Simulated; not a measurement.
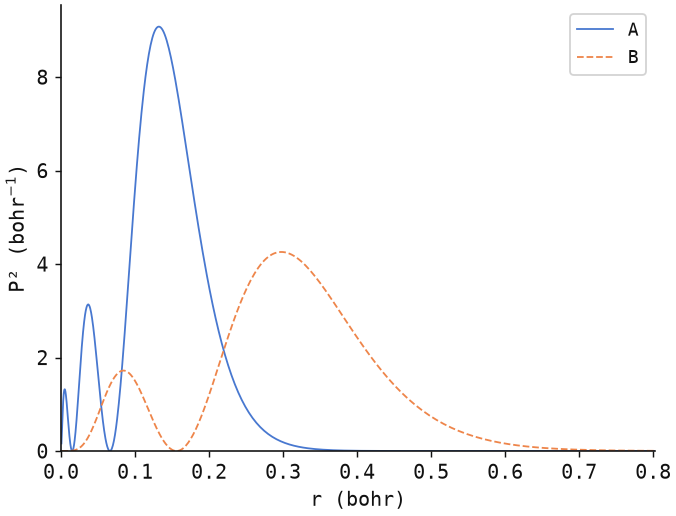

The plutonium ion Pu⁴⁷⁺ in the configuration [Kr] 4d10 7s1. The calculation used the in-house radial solver at this level: scalar-relativistic Kohn-Sham, PBE, spin-unpolarised, spherical densities, finite nucleus.

```
Z 94
configuration [Kr] 4d10 7s1
relativity scalar-relativistic
functional pbe,pbe
spin unpolarised
nucleus finite rms 5.8948 fm
c 137.035999084
```

The plot shows the radial probability densities P² of 3s and 4d.

**Which curve belongs to which orbital?**

A is 3s; B is 4d. 3s: outer maximum at 0.132 bohr, ⟨r⟩ = 0.142 bohr, 2 nodes, eigenvalue −8068 eV; 4d: outer maximum at 0.298 bohr, ⟨r⟩ = 0.309 bohr, 1 node, eigenvalue −2739 eV.

Cost: the run behind this needed 0.08 s (wall time) on one thread (processor not recorded).
